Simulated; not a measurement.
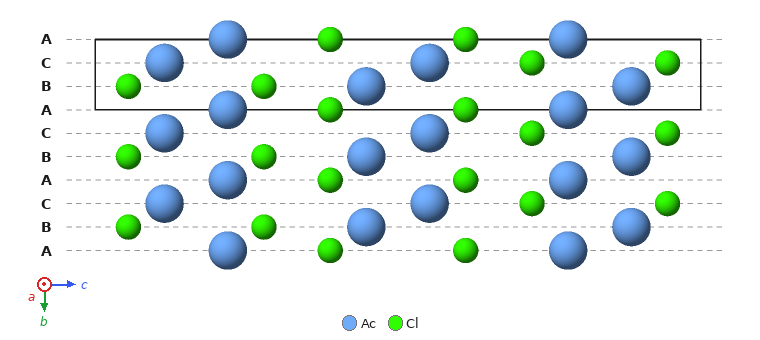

Projection along an edge of the hexagonal mesh, stacking direction c to the right. The dashed lines mark the three columns A (0, 0), B (1/3, 2/3) and C (2/3, 1/3). The sequence starts with the first layer at or above the cell's origin.

The compound is AcCl, taken as the end point of a relaxation at fixed volume with DFT PBE, scalar-relativistic, plane waves, PAW; the starting structure was generated, so it need not be a known form of this composition.

> List the layers of one repeat.

Cl(B) – Ac(C) – Ac(A) – Cl(B) – Cl(A) – Ac(B) – Ac(C) – Cl(A) – Cl(C) – Ac(A) – Ac(B) – Cl(C) (twelve layers in 31.36 Å).

Heights of the layers:

| layer | atoms (column) | height (Å) | to next (Å) |
| --- | --- | --- | --- |
| 1 | Cl(B) | 1.72 | 1.87 |
| 2 | Ac(C) | 3.59 | 3.28 |
| 3 | Ac(A) | 6.87 | 1.87 |
| 4 | Cl(B) | 8.74 | 3.43 |
| 5 | Cl(A) | 12.17 | 1.87 |
| 6 | Ac(B) | 14.04 | 3.28 |
| 7 | Ac(C) | 17.32 | 1.87 |
| 8 | Cl(A) | 19.19 | 3.43 |
| 9 | Cl(C) | 22.62 | 1.87 |
| 10 | Ac(A) | 24.49 | 3.28 |
| 11 | Ac(B) | 27.77 | 1.87 |
| 12 | Cl(C) | 29.64 | 3.43 |
